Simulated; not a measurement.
# HfCuPt in the AlB2 type: lattice stability ahead of a resistivity run

The plan: relax HfCuPt in the AlB2 type, check its phonons, and, if the lattice is stable, compute its Eliashberg function and ρ(T).

Main program and level: unnamed code; DFT PBE, scalar-relativistic, plane waves, PAW; PAW set soft_1.

The structure was built from a prototype and need not be the compound's stable phase.

## (1) The structure

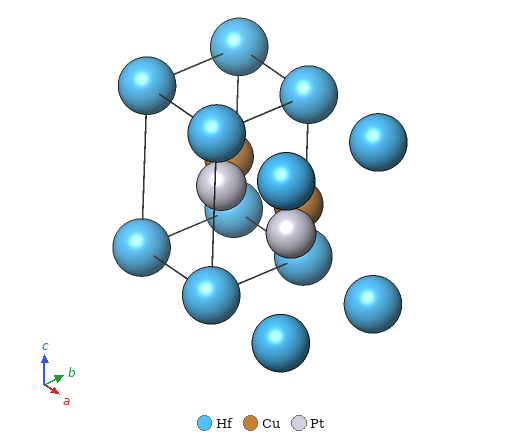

The cell as given, slightly off an axis (hafnium blue, copper orange, platinum light grey). 2×1×1 cells are drawn. Some periodic images of atoms are drawn too.

## (2) Rough relaxation

Large forces or a large pressure at the start call for a first relaxation with loose thresholds.

File input.yaml:

```yaml
crystal:
  lattice:
    - [3.78396, 0.0, 0.0]
    - [-1.89198, 3.27701, 0.0]
    - [0.0, 0.0, 3.97316]
  atoms:
    - { symbol: Hf, position: [0.0, 0.0, 0.0] }
    - { symbol: Cu, position: [0.33333333, 0.66666667, 0.5] }
    - { symbol: Pt, position: [0.66666667, 0.33333333, 0.5] }
kpoints:
  mp_grid: { grid: [6, 6, 6] }
hamiltonian:
  xc: pbe
  pseudopotentials: { kind: paw, paw: { folder: soft_1 } }
scf:
  occupations: { method: gaussian, width: 0.1 }
output:
  forces: true
  stress: true
  eigenvalues: true
relax:
  adjacent_minimum: "off"
  f_tol: 0.05
  max_steps: 80
  cell: { stress_tol: 0.5 }
```

Command:

```bash
$ dft run input.yaml --threads 4 --pin off --max-ram 12288MiB --backend cpu --events-out ev --progress --plain --runs-dir out
```

Numbers of over 12 decimals in the logs are rounded to 6 here.

The program printed:

```text
The last accepted step is kept in <dir> (removed where the run ends without a failure and the disk answers)
Engine: dft, aarch64-unknown-linux-gnu
Pseudopotentials: kind: paw
Pseudopotential: Hf, paw, valence charge 26, recommended cutoff 420 eV (normal), soft_1/Hf.paw
Pseudopotential: Cu, paw, valence charge 19, recommended cutoff 420 eV (normal), soft_1/Cu.paw
Pseudopotential: Pt, paw, valence charge 18, recommended cutoff 420 eV (normal), soft_1/Pt.paw
Functional definition: PBE
  parameter kappa = 0.804
  parameter beta = 0.066725
  exchange = pbe_x(kappa = kappa, mu = beta*pi^2/3)
  correlation = pbe_c(beta = beta)
Crystal: 3 atoms, lattice volume = 49.267 Å³
Basis set: ecut = 420 eV, 961 PW (Γ), exchange–correlation on 54×54×54 points (8 copies of the dense FFT grid, shifted against one another)
Bands: 38, of which v1, the nominal top of the filled ones, is band 32 counted from 1 (31 counted from 0)
Symmetry: 12 space group operations
Space group: P-6m2 (ITA 187), of the structure as read, at distance tolerance 3.7e-5 Å
k-points: 28 of 216 (time reversal used)
Non-local potential: Hf, projectors of the file, l = 0: 3, l = 1: 2, l = 2: 2, l = 3: 3
Non-local potential: Cu, projectors of the file, l = 0: 3, l = 1: 2, l = 2: 3, l = 3: 1
Non-local potential: Pt, projectors of the file, l = 0: 3, l = 1: 2, l = 2: 2, l = 3: 1
PAW form: soft (Blöchl's): semilocal exchange-correlation on the pseudo side does not see the compensation charge
PAW one-centre angular grid: Hf, 590 points (default); XC on 64 Gauss nodes
PAW one-centre angular grid: Cu, 590 points (default); XC on 64 Gauss nodes
PAW one-centre angular grid: Pt, 590 points (default); XC on 64 Gauss nodes
Initial density: superposition of atomic densities (chi_scale 0.1, normalization cell, long waves kept (reshape's long-wave potential 0.00 eV rms))
Initial wavefunctions: pseudopotential atomic-orbital guess
Functional: x = pbe(κ = 0.804, μ = 0.219515), c = pbe(β = 0.066725)
SCF iter   1: F=—  HF=-34884.897249 eV  |F-HF|=—  |Δ(HF+E_count)|=         —  Δρ=5.76e-1  dr2=1.85e2  ethr=3.10e-3  ⟨swp⟩=4.8  Hψ=3413  notcnv=0
preconditioner: auto → Kerker (q_TF=auto, 2.842 Å⁻¹)  [metal: Δε(μ)=0.023 eV  Ē_g=11.152 eV  σ=0.100 eV  W_gap=0.13  n_scr=20 (ndim 8)  ℏωp=33.0 eV  f_vac=0.000  D(μ)=7.29/eV (n_scr^D=120)]
SCF iter   2: F=—  HF=-34875.458149 eV  |F-HF|=—  |Δ(HF+E_count)|=    9.44e0  Δρ=2.65e-1  dr2=4.43e1  ethr=3.10e-3  ⟨swp⟩=2.8  Hψ=2381  notcnv=0  defer=21
SCF iter   3: F=—  HF=-34872.341483 eV  |F-HF|=—  |Δ(HF+E_count)|=    3.12e0  Δρ=8.70e-2  dr2=5.44e0  ethr=3.10e-3  ⟨swp⟩=2.4  Hψ=1953  notcnv=0  defer=24
SCF iter   4: F=—  HF=-34871.848288 eV  |F-HF|=—  |Δ(HF+E_count)|=   4.93e-1  Δρ=4.33e-2  dr2=1.30e0  ethr=3.10e-3  ⟨swp⟩=2.1  Hψ=1930  notcnv=0  defer=28
SCF iter   5: F=—  HF=-34871.732002 eV  |F-HF|=—  |Δ(HF+E_count)|=   1.16e-1  Δρ=1.72e-2  dr2=3.28e-1  ethr=2.06e-3  ⟨swp⟩=2.0  Hψ=1807  notcnv=0  defer=30
SCF iter   6: F=—  HF=-34871.649924 eV  |F-HF|=—  |Δ(HF+E_count)|=   8.21e-2  Δρ=1.12e-2  dr2=8.75e-2  ethr=5.21e-4  ⟨swp⟩=2.0  Hψ=1920  notcnv=0  defer=30
SCF iter   7: F=—  HF=-34871.636233 eV  |F-HF|=—  |Δ(HF+E_count)|=   1.37e-2  Δρ=4.03e-3  dr2=7.64e-3  ethr=1.39e-4  ⟨swp⟩=1.8  Hψ=1093  notcnv=0  defer=30
SCF iter   8: F=—  HF=-34871.636042 eV  |F-HF|=—  |Δ(HF+E_count)|=   1.91e-4  Δρ=1.89e-3  dr2=1.64e-3  ethr=1.21e-5  ⟨swp⟩=2.0  Hψ=1404  notcnv=0  defer=30
SCF iter   9: F=—  HF=-34871.635888 eV  |F-HF|=—  |Δ(HF+E_count)|=   1.54e-4  Δρ=1.08e-3  dr2=4.84e-4  ethr=2.60e-6  ⟨swp⟩=2.6  Hψ=1707  notcnv=0  defer=30
SCF iter  10: F=—  HF=-34871.635863 eV  |F-HF|=—  |Δ(HF+E_count)|=   2.45e-5  Δρ=3.15e-4  dr2=5.16e-5  ethr=7.68e-7  ⟨swp⟩=1.3  Hψ=1048  notcnv=0  defer=30
SCF iter  11: F=—  HF=-34871.635878 eV  |F-HF|=—  |Δ(HF+E_count)|=   1.43e-5  Δρ=9.28e-5  dr2=2.71e-6  ethr=8.19e-8  ⟨swp⟩=2.1  Hψ=1636  notcnv=0  defer=30
SCF iter  12: F=—  HF=-34871.635877 eV  |F-HF|=—  |Δ(HF+E_count)|=   7.27e-7  Δρ=1.64e-5  dr2=1.88e-7  ethr=4.30e-9  ⟨swp⟩=2.1  Hψ=1671  notcnv=0  defer=30
SCF iter  13: F=-34871.635877 eV  HF=-34871.635877 eV  |F-HF|=4.02e-9  |Δ(HF+E_count)|=   5.36e-8  Δρ=4.77e-6  dr2=1.14e-8  ethr=1.59e-10  ⟨swp⟩=8.6  Hψ=4582  notcnv=0
SCF 1 converged in 13 iterations: F = -34871.635877 eV  dr2 = 1.14e-8
  greatest PAW one-centre occupation: 1.000 electrons in one spin orbital (limit 2), on the Pt atom at site 2 (counted from 0), in its partial waves of l = 0
relax step   1: F+E_penalty+E_count = -34871.63587691 eV  Δ(F+E_penalty+E_count) = +0.000e0 eV  max|allowed force component| = 1.893e-16 eV/Å  Δτ_max = 0.0000 Å  P = +26.634 GPa  Ω = 49.267 Å³  (13 SCF iters, dr2 threshold 1.00e-7 eV, accepted)
Crystal: 3 atoms, lattice volume = 53.101 Å³
Basis set: ecut = 420 eV, 1057 PW (Γ), exchange–correlation on 54×54×54 points (8 copies of the dense FFT grid, shifted against one another)
Initial density: handed on by an earlier stage of this run
Initial wavefunctions: those handed on with the density
iter 1 solved again at ethr=1.13e-3 eV; its pass at ethr=3.10e-3 eV (dr2=7.10e-1 eV) is discarded
SCF iter   1: F=—  HF=-34872.700106 eV  |F-HF|=—  |Δ(HF+E_count)|=         —  Δρ=3.08e-2  dr2=7.08e-1  ethr=1.13e-3  ⟨swp⟩=1.8  Hψ=6032  notcnv=0
preconditioner: auto → Kerker (q_TF=auto, 2.807 Å⁻¹)  [metal: Δε(μ)=0.026 eV  Ē_g=13.474 eV  σ=0.100 eV  W_gap=0.15  n_scr=20 (ndim 8)  ℏωp=34.2 eV  f_vac=0.000  D(μ)=3.82/eV (n_scr^D=40)]
SCF iter   2: F=—  HF=-34872.618812 eV  |F-HF|=—  |Δ(HF+E_count)|=   8.13e-2  Δρ=1.02e-2  dr2=1.43e-1  ethr=1.12e-3  ⟨swp⟩=3.0  Hψ=1877  notcnv=0
SCF iter   3: F=—  HF=-34872.593107 eV  |F-HF|=—  |Δ(HF+E_count)|=   2.57e-2  Δρ=5.28e-3  dr2=3.30e-2  ethr=2.28e-4  ⟨swp⟩=2.1  Hψ=1713  notcnv=0  defer=2
SCF iter   4: F=—  HF=-34872.589471 eV  |F-HF|=—  |Δ(HF+E_count)|=   3.64e-3  Δρ=1.85e-3  dr2=1.53e-3  ethr=5.24e-5  ⟨swp⟩=2.0  Hψ=1527  notcnv=0  defer=2
SCF iter   5: F=—  HF=-34872.590033 eV  |F-HF|=—  |Δ(HF+E_count)|=   5.62e-4  Δρ=1.69e-3  dr2=1.15e-3  ethr=2.43e-6  ⟨swp⟩=2.0  Hψ=1852  notcnv=0  defer=2
SCF iter   6: F=—  HF=-34872.589394 eV  |F-HF|=—  |Δ(HF+E_count)|=   6.39e-4  Δρ=5.11e-4  dr2=9.50e-5  ethr=1.82e-6  ⟨swp⟩=2.9  Hψ=1878  notcnv=0  defer=2
SCF iter   7: F=—  HF=-34872.589465 eV  |F-HF|=—  |Δ(HF+E_count)|=   7.08e-5  Δρ=1.85e-4  dr2=1.27e-5  ethr=1.51e-7  ⟨swp⟩=2.1  Hψ=1866  notcnv=0  defer=2
SCF iter   8: F=—  HF=-34872.589467 eV  |F-HF|=—  |Δ(HF+E_count)|=   1.39e-6  Δρ=5.73e-5  dr2=1.31e-6  ethr=2.02e-8  ⟨swp⟩=2.0  Hψ=1825  notcnv=0  defer=2
[...]
[... from here on, the SCF cycles and remarks between the steps are left out ...]
relax step   4: F+E_penalty+E_count = -34873.40267911 eV  Δ(F+E_penalty+E_count) = -3.396e-1 eV  max|allowed force component| = 1.604e-16 eV/Å  Δτ_max = 0.0000 Å  P = +1.121 GPa  Ω = 52.028 Å³  energy of the carried Pulay correction = -2.064e-3 eV  (9 SCF iters, dr2 threshold 3.00e-7 eV, accepted)
relax step   5: F+E_penalty+E_count = -34873.62478377 eV  Δ(F+E_penalty+E_count) = -2.221e-1 eV  max|allowed force component| = 8.635e-17 eV/Å  Δτ_max = 0.0000 Å  P = +0.819 GPa  Ω = 50.935 Å³  energy of the carried Pulay correction = -1.580e-3 eV  (9 SCF iters, dr2 threshold 3.00e-7 eV, accepted)
relax step   6: F+E_penalty+E_count = -34873.75952695 eV  Δ(F+E_penalty+E_count) = -1.347e-1 eV  max|allowed force component| = 1.110e-16 eV/Å  Δτ_max = 0.0000 Å  P = +1.169 GPa  Ω = 49.692 Å³  energy of the carried Pulay correction = -9.889e-4 eV  (9 SCF iters, dr2 threshold 3.00e-7 eV, accepted)
relax step   7: F+E_penalty+E_count = -34873.79907616 eV  Δ(F+E_penalty+E_count) = -3.955e-2 eV  max|allowed force component| = 8.327e-17 eV/Å  Δτ_max = 0.0000 Å  P = +0.772 GPa  Ω = 48.909 Å³  energy of the carried Pulay correction = -6.271e-4 eV  (9 SCF iters, dr2 threshold 3.00e-7 eV, accepted)
relax step   8: F+E_penalty+E_count = -34873.80952005 eV  Δ(F+E_penalty+E_count) = -1.044e-2 eV  max|allowed force component| = 1.384e-16 eV/Å  Δτ_max = 0.0000 Å  P = -0.422 GPa  Ω = 48.628 Å³  energy of the carried Pulay correction = -5.261e-4 eV  (8 SCF iters, dr2 threshold 3.00e-7 eV, accepted)
relax step   9: F+E_penalty+E_count = -34873.85828515 eV  Δ(F+E_penalty+E_count) = -4.877e-2 eV  max|allowed force component| = 1.380e-16 eV/Å  Δτ_max = 0.0000 Å  P = +1.318 GPa  Ω = 48.628 Å³  stress off target by 2.16e0 GPa  SCF on the basis re-selected at this cell (its energy is not comparable with the rows above)  (9 SCF iters)
relax step  10: F+E_penalty+E_count = -34873.84793192 eV  Δ(F+E_penalty+E_count) = +1.035e-2 eV  max|allowed force component| = 1.881e-16 eV/Å  Δτ_max = 0.0000 Å  P = +1.867 GPa  Ω = 48.181 Å³  energy of the carried Pulay correction = +1.984e-4 eV  (9 SCF iters, dr2 threshold 3.00e-7 eV, rejected (line search))
relax step  11: F+E_penalty+E_count = -34873.85889268 eV  Δ(F+E_penalty+E_count) = -6.075e-4 eV  max|allowed force component| = 5.551e-17 eV/Å  Δτ_max = 0.0000 Å  P = -2.130 GPa  Ω = 49.551 Å³  energy of the carried Pulay correction = -4.514e-4 eV  (11 SCF iters, accepted)
relax step  12: F+E_penalty+E_count = -34873.86395128 eV  Δ(F+E_penalty+E_count) = -5.059e-3 eV  max|allowed force component| = 1.172e-16 eV/Å  Δτ_max = 0.0000 Å  P = +0.235 GPa  Ω = 48.773 Å³  energy of the carried Pulay correction = -8.038e-5 eV  (8 SCF iters, dr2 threshold 3.00e-7 eV, accepted)
relax step  13: F+E_penalty+E_count = -34873.86413246 eV  Δ(F+E_penalty+E_count) = -1.812e-4 eV  max|allowed force component| = 1.110e-16 eV/Å  Δτ_max = 0.0000 Å  P = -0.014 GPa  Ω = 48.870 Å³  energy of the carried Pulay correction = -1.259e-4 eV  (6 SCF iters, dr2 threshold 3.00e-7 eV, accepted)
iter 1 solved again at ethr=2.16e-8 eV; its pass at ethr=3.10e-3 eV (dr2=1.36e-5 eV) is discarded
SCF iter   1: F=—  HF=-34873.863431 eV  |F-HF|=—  |Δ(HF+E_count)|=         —  Δρ=7.80e-4  dr2=6.40e-6  ethr=2.16e-8  ⟨swp⟩=3.6  Hψ=6912  notcnv=0
preconditioner: auto → Kerker (q_TF=auto, 2.846 Å⁻¹)  [metal: Δε(μ)=0.022 eV  Ē_g=13.597 eV  σ=0.100 eV  W_gap=0.12  n_scr=26 (ndim 8)  ℏωp=35.6 eV  f_vac=0.000  D(μ)=2.97/eV (n_scr^D=32)]
SCF iter   2: F=—  HF=-34873.864058 eV  |F-HF|=—  |Δ(HF+E_count)|=   6.27e-4  Δρ=3.97e-4  dr2=1.67e-6  ethr=1.02e-8  ⟨swp⟩=1.0  Hψ=1073  notcnv=0
SCF iter   3: F=—  HF=-34873.864267 eV  |F-HF|=—  |Δ(HF+E_count)|=   2.09e-4  Δρ=7.06e-6  dr2=1.70e-8  ethr=2.64e-9  ⟨swp⟩=1.9  Hψ=1438  notcnv=0
SCF iter   4: F=—  HF=-34873.864267 eV  |F-HF|=—  |Δ(HF+E_count)|=   3.20e-8  Δρ=4.72e-6  dr2=7.72e-9  ethr=2.71e-11  ⟨swp⟩=2.6  Hψ=1953  notcnv=0
iter 5 did not close the SCF: its close was put off for the readings that it lacked (scf_convergence_deferred on its scf_iter line)
SCF iter   5: F=-34873.864267 eV  HF=-34873.864267 eV  |F-HF|=1.75e-10  |Δ(HF+E_count)|=   7.60e-9  Δρ=1.45e-6  dr2=7.63e-10  ethr=1.23e-11  ⟨swp⟩=2.0  Hψ=1602  notcnv=0
SCF iter   6: F=-34873.864267 eV  HF=-34873.864267 eV  |F-HF|=1.16e-10  |Δ(HF+E_count)|=   1.12e-9  Δρ=1.10e-6  dr2=3.14e-10  ethr=1.21e-12  ⟨swp⟩=3.4  Hψ=4205  notcnv=0
SCF 14 converged in 6 iterations: F = -34873.864267 eV  dr2 = 3.14e-10
relax step  14: F+E_penalty+E_count = -34873.86426701 eV  Δ(F+E_penalty+E_count) = -1.346e-4 eV  max|allowed force component| = 1.172e-16 eV/Å  Δτ_max = 0.0000 Å  P = -0.017 GPa  Ω = 48.870 Å³  stress off target by 3.85e-2 GPa  SCF on the basis re-selected at this cell (its energy is not comparable with the rows above)  (6 SCF iters)
basis re-selected at this cell: Δ(F+E_penalty+E_count) = -1.346e-4 eV, ΔP = -0.002 GPa vs the last step (what re-selecting the basis moved, of the pressure what is left beyond the Pulay correction that the steps carried, after the strain that the cell walked since its last selection, with what the two solves' SCF thresholds leave and, on support functions, any second-order correction that the steps lacked; it is no m [...]
SCF converged after 6 iterations
Free energy (F): -34873.864267 eV
Harris-Foulkes:  -34873.864267 eV  (|F-HF|=1.16e-10)
Internal energy: -34873.849400 eV  (E = F + TS)
E sigma→0 (E₀):  -34873.856834 eV
Entropy (-TS):   -0.014867 eV (-4.956 meV/atom)
Fermi energy:    19.450043 eV
--- Per-component energies (eV) ---
  E_band       = -489.776302
  E_kinetic    = 1266.481608
  E_local      = -12287.488289  (includes V_loc(G=0)·N_el)
  E_nonlocal   = 1150.667262
  E_hartree    = 5557.247928
  E_xc         = -568.656018
  E_vxc        = -616.331713  (∫ρ·V_xc dr)
  E_paw        = -18995.428337  (= ΣΔE_a)
  E_vpaw       = -1117.604889  (= ΣTr[D̂ρ^β])
  E_aug_tail   = 0.001956  (compensation charges beyond the density's cutoff)
  E_ewald      = -10996.675510
  E_smearing   = -0.014867  (= −TS)
  E_closure    = 0.000000  (closes the sum)
  Σ components = -34873.864267   (vs F -34873.864267, Δ=0.00e0)
--- Forces (eV/Å), atoms counted from 1 ---
  atom   1  Hf     0.00000000    -0.00000000     0.00000000
  atom   2  Cu    -0.00000000     0.00000000    -0.00000000
  atom   3  Pt    -0.00000000     0.00000000    -0.00000000
  max |Σ_I F_I| component: 1.02e-16 eV/Å
--- Stress (GPa, compression-positive) ---
       -0.005750       0.000000      -0.000000
        0.000000      -0.005750      -0.000000
       -0.000000      -0.000000      -0.038500
  P = ⅓ Tr σ = -0.0167 GPa (-0.167 kbar)
--- Band table (eV; the first three rows and the last of 28) ---
  k-point 0: bands = [... 28 lower, 17.5921, 17.5921, 18.6499, 18.8300, 18.8300, 24.1607, 24.4106, 24.4106, ... 2 higher]
  k-point 1: bands = [... 28 lower, 17.2809, 17.2809, 19.7004, 19.9181, 19.9181, 23.1223, 23.1223, 24.3026, ... 2 higher]
  k-point 2: bands = [... 28 lower, 16.9826, 17.5718, 21.0894, 21.4654, 21.4654, 22.2841, 22.2841, 24.8447, ... 2 higher]
  k-point 27: bands = [... 28 lower, 18.1819, 18.2005, 19.5829, 19.7438, 20.0852, 21.0991, 23.7499, 24.4386, ... 2 higher]
--- Relaxed structure (12 steps of the walk, 11 accepted, 2 SCFs on fresh bases) ---
  F+E_penalty+E_count = -34873.86426701 eV   max|allowed force component| = 1.172e-16 eV/Å   (the final SCF, on the basis selected at the relaxed cell)
  cell:  # Å, volume = 48.8697 Å³
    - [4.439317, 7.275895650776336e-17, 0]
    - [-2.219659, 3.844561, 0]
    - [0, 0, 2.863363]
  atoms:
    - { symbol: Hf, position: [0, 0, 0.0] }
    - { symbol: Cu, position: [0.333333, 0.666667, 0.5] }
    - { symbol: Pt, position: [0.666667, 0.333333, 0.5] }
```

Elapsed: 23 s, on 4 threads of Arm Neoverse V2, shared host; peak memory 0.39 GiB; 85 s of CPU time.

Relaxation path:

```
step  energy less that of the first step (eV)  largest force component (eV/Å)  pressure (GPa)  volume (Å³)
   1                                   0.0000                          0.0000           26.63        49.27
   2                                  -0.9536                          0.0000            5.61        53.10
   3                                  -1.4272                          0.0000            2.21        52.84
   4                                  -1.7668                          0.0000            1.12        52.03
   5                                  -1.9889                          0.0000            0.82        50.93
   6                                  -2.1237                          0.0000            1.17        49.69
   7                                  -2.1632                          0.0000            0.77        48.91
   8                                  -2.1736                          0.0000           -0.42        48.63
  9*                                  -2.2224                          0.0000            1.32        48.63
  10                                  -2.2121                          0.0000            1.87        48.18
  11                                  -2.2230                          0.0000           -2.13        49.55
  12                                  -2.2281                          0.0000            0.24        48.77
  13                                  -2.2283                          0.0000           -0.01        48.87
 14*                                  -2.2284                          0.0000           -0.02        48.87
```

Relaxation steps marked * repeat the geometry before them on a plane-wave basis chosen anew for their cell, so energy and pressure can jump there. Relaxation step 10 was tried and not accepted.

The run keeps the 12 symmetry operations that it works with, so distortions that break them were not tested.

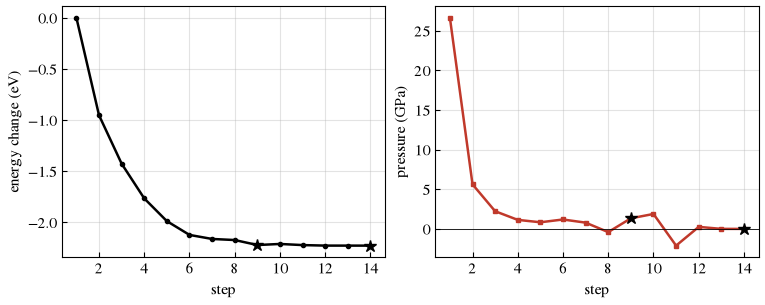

Energy and pressure along the relaxation. Stars mark steps on a basis chosen anew.

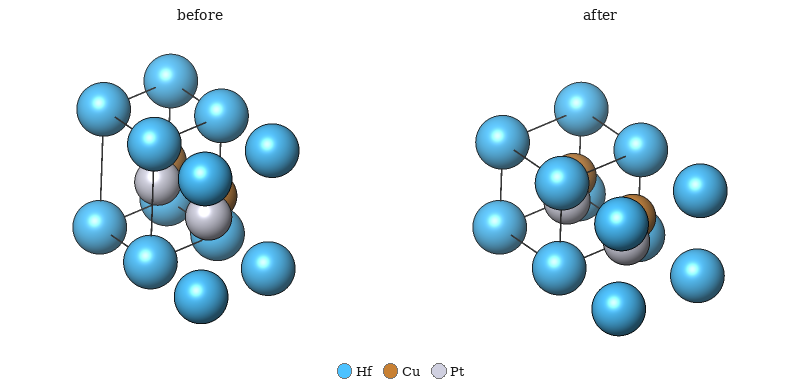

The structure before and after the relaxation, drawn at the same scale.

```
     cell as run  before  after   change
           a (Å)   3.784  4.439  +17.3 %
           b (Å)   3.784  4.439  +17.3 %
           c (Å)   3.973  2.863  -27.9 %
volume (Å³/atom)   16.42  16.29   -0.8 %
```

Final coordinates:

```xyz
3
Lattice="4.4393 0.0000 0.0000 -2.2197 3.8446 0.0000 0.0000 0.0000 2.8634" Properties=species:S:1:pos:R:3 pbc="T T T"
Hf    0.0000    0.0000    0.0000
Cu    0.0000    2.5630    1.4317
Pt    2.2197    1.2815    1.4317
```

This step gave:

| Item | Value |
| --- | --- |
| pressure | -0.01667 GPa |
| volume per atom | 16.29 Å³/atom |
| metallic on mesh | yes |
| gap on the k-mesh | 0 eV |

The largest force is now zero by symmetry and the largest stress component 0.038 GPa.

## (3) Relaxing cell and atoms

The structure is brought to rest under this functional.

input.yaml, the sections that differ from step 2:

```yaml
crystal:
  lattice:
    - [4.4393170245, 0.0, 0.0]
    - [-2.2196585122, 3.8445613186, 0.0]
    - [0.0, 0.0, 2.8633627768]
  atoms:
    - { symbol: Hf, position: [0.0, 0.0, 0.0] }
    - { symbol: Cu, position: [0.3333333333, 0.6666666667, 0.5] }
    - { symbol: Pt, position: [0.6666666667, 0.3333333333, 0.5] }
kpoints:
  mp_grid: { grid: [9, 9, 10] }
relax:
  adjacent_minimum: "off"
  f_tol: 0.005
  max_steps: 80
  cell: { stress_tol: 0.05 }
# hamiltonian, scf, output: as in step 2
```

The program printed:

```text
[the first part of the log is left out]
  E_vxc        = -616.174593  (∫ρ·V_xc dr)
  E_paw        = -18995.505794  (= ΣΔE_a)
  E_vpaw       = -1117.725671  (= ΣTr[D̂ρ^β])
  E_aug_tail   = 0.002038  (compensation charges beyond the density's cutoff)
  E_ewald      = -10980.449290
  E_smearing   = -0.011676  (= −TS)
  E_closure    = 0.000000  (closes the sum)
  Σ components = -34873.890736   (vs F -34873.890736, Δ=0.00e0)
[...]
--- Stress (GPa, compression-positive) ---
       -0.001650      -0.000000       0.000000
       -0.000000      -0.001650       0.000000
        0.000000       0.000000      -0.010256
  P = ⅓ Tr σ = -0.0045 GPa (-0.045 kbar)
--- Band table (eV; the first three rows and the last of 72) ---
[...]
--- Relaxed structure (4 steps of the walk, 4 accepted, 1 SCFs on fresh bases) ---
[...]
cell:  # Å, volume = 49.0562 Å³
    - [4.414407, -2.8705607875006684e-11, 0.0]
    - [-2.207204, 3.822989, 0.0]
    - [0.0, 0.0, 2.906825]
  atoms:
    - { symbol: Hf, position: [0, 0, 0.0] }
    - { symbol: Cu, position: [0.333333, 0.666667, 0.5] }
    - { symbol: Pt, position: [0.666667, 0.333333, 0.5] }
```

Elapsed: 20 s, on 4 threads; peak memory 0.46 GiB.

Relaxation path:

| step | energy less that of the first step (eV) | largest force component (eV/Å) | pressure (GPa) | volume (Å³) |
| --- | --- | --- | --- | --- |
| 1 | 0.0000 | 0.0000 | 0.15 | 48.87 |
| 2 | -0.0061 | 0.0000 | -0.77 | 49.32 |
| 3 | -0.0068 | 0.0000 | 0.64 | 48.88 |
| 4 | -0.0071 | 0.0000 | 0.00 | 49.06 |
| 5 | -0.0072 | 0.0000 | 0.00 | 49.06 |

The log counts 1 steps on a newly chosen plane-wave basis, not all of them marked here; energy and pressure can jump at such steps.

| conventional cell, symmetrised | before | after | change |
| --- | --- | --- | --- |
| a (Å) | 4.439 | 4.414 | -0.6 % |
| b (Å) | 4.439 | 4.414 | -0.6 % |
| c (Å) | 2.863 | 2.907 | +1.5 % |
| volume (Å³/atom) | 16.29 | 16.35 | +0.4 % |

Final coordinates:

```xyz
3
Lattice="4.4144 0.0000 0.0000 -2.2072 3.8230 0.0000 0.0000 0.0000 2.9068" Properties=species:S:1:pos:R:3 pbc="T T T"
Hf    0.0000    0.0000    0.0000
Cu    0.0000    2.5487    1.4534
Pt    2.2072    1.2743    1.4534
```

This step gave:

* pressure: -0.004519 GPa
* volume per atom: 16.35 Å³/atom

The largest force is now zero by symmetry and the largest stress component 0.010 GPa.

(Continued in part 2 of 3.)

[Logs are printed without paths, hosts, clocks, repeated set-up lines and the standing remarks that a program may print on its own settings, such as how far it seeks lower states.]

[Hosts, paths, dates, database ids (printed as entryN), source tags and the programs' standing remarks are cut or masked in the printed files.]
